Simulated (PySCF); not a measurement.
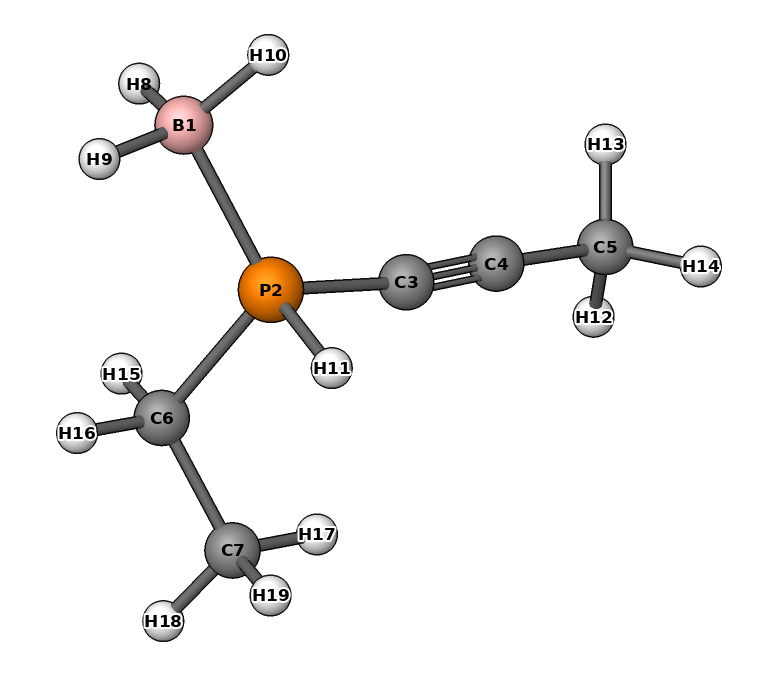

The questions are on IAO charges. Computed geometry: GFN2-xTB optimisation. No frequency run is at hand to confirm it as a minimum. Properties computed with PBE0/pcSseg-1, gas phase (PySCF 2.14.0).

Which atom carries the highest charge (most positive or least negative)?

Answer. P2 (0.95 e).

And the lowest?

Answer. B1 (−0.67 e).

List the IAO charges.

| atom | value (e) |
| --- | --- |
| B1 | −0.67 |
| P2 | 0.95 |
| C3 | −0.35 |
| C4 | 0.03 |
| C5 | −0.44 |
| C6 | −0.44 |
| C7 | −0.42 |
| H8 | 0.02 |
| H9 | 0.01 |
| H10 | 0.02 |
| H11 | −0.02 |
| H12 | 0.18 |
| H13 | 0.18 |
| H14 | 0.18 |
| H15 | 0.16 |
| H16 | 0.16 |
| H17 | 0.15 |
| H18 | 0.15 |
| H19 | 0.14 |

The geometry is semi-empirical. Around B, P such bond lengths and angles can be off by a tenth of an ångström or more and by several degrees, and values that hang on the shape move with them.

Run time: the PBE0/pcSseg-1 NMR shielding run behind this (19 atoms in its input) took 82 s on one thread (processor not recorded).
